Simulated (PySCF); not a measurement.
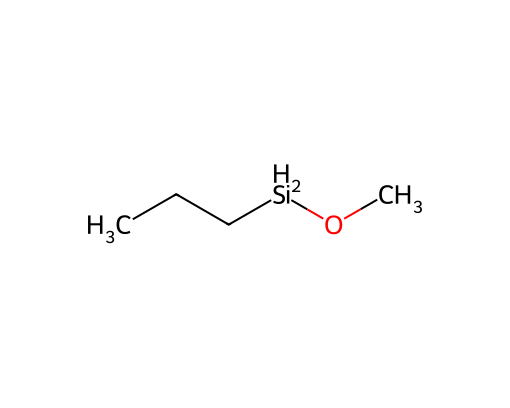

The picture comes from a calculation with PySCF.

Skeletal drawing of a molecule.

Q: Write the SMILES.

A: CCC[SiH2]OC

Q: Give the formula, hydrogens included.

A: C4H12OSi.

Q: An optimisation with PBE0-D3(BJ)/def2-SVP gave a structure of which point group?

A: C1. Other conformers may differ.

The PBE0-D3(BJ)/def2-SVP geometry optimisation behind this (18 atoms in its input) needed 48 s of wall time on one thread (processor not recorded).
